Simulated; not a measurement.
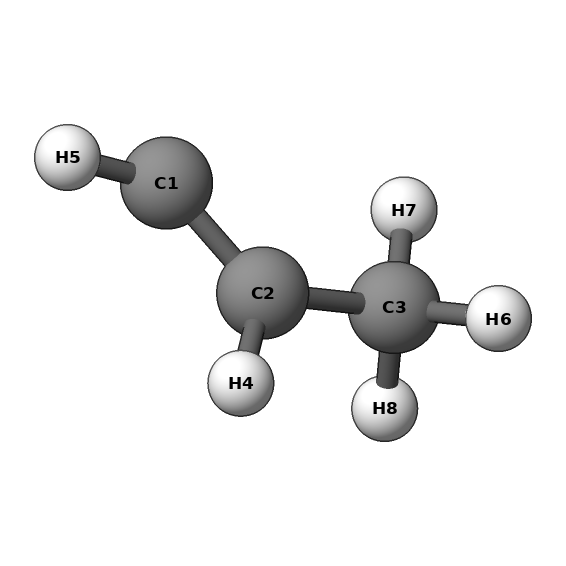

The questions are on Mulliken charges. State: neutral, doublet. Geometry: start. Level of theory: UKS PBE0-D4/def2-SVP.

Question: Which atom carries the highest charge (most positive or least negative)?

Answer: H5 (0.07 e).

Question: And the lowest?

Answer: C2 (−0.15 e).

List the Mulliken charges.

```json
{"atom": "C1", "value (e)": "−0.11"}
{"atom": "C2", "value (e)": "−0.15"}
{"atom": "C3", "value (e)": "−0.03"}
{"atom": "H4", "value (e)": "0.06"}
{"atom": "H5", "value (e)": "0.07"}
{"atom": "H6", "value (e)": "0.06"}
{"atom": "H7", "value (e)": "0.05"}
{"atom": "H8", "value (e)": "0.06"}
```

Mulliken values depend strongly on the basis set and can even reverse the polarity of a bond.

Timing: the PBE0-D4/def2-SVP run behind this (8 atoms in its input) took 20 s (wall time) on 2 threads of AMD EPYC 9R45. The host was shared, and the program was a development build.
